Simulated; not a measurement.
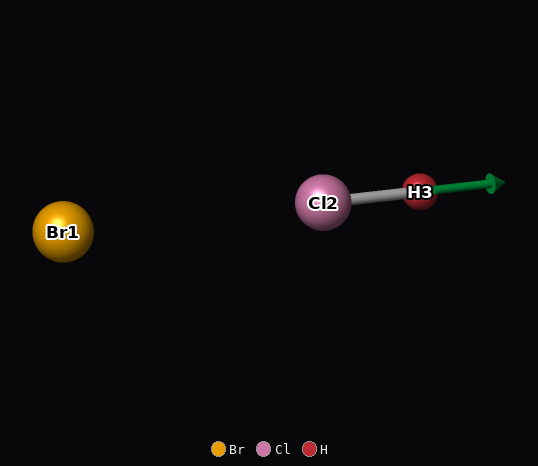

The arrows show one normal mode. The species has charge −1 and is a spin singlet. Harmonic vibrations computed with RKS PBE0-D4/def2-TZVP at a stationary point of the same level.

Describe the motion.

Answer. Mostly Cl–H stretching.

Estimate its harmonic wavenumber.

Answer. 2899 cm⁻¹; it is mode 4 of 4 counted from the lowest.

Run time: the PBE0-D4/def2-TZVP vibrational analysis behind this (3 atoms in its input) needed 13 s on 2 threads (processor not recorded). The program was a development build.
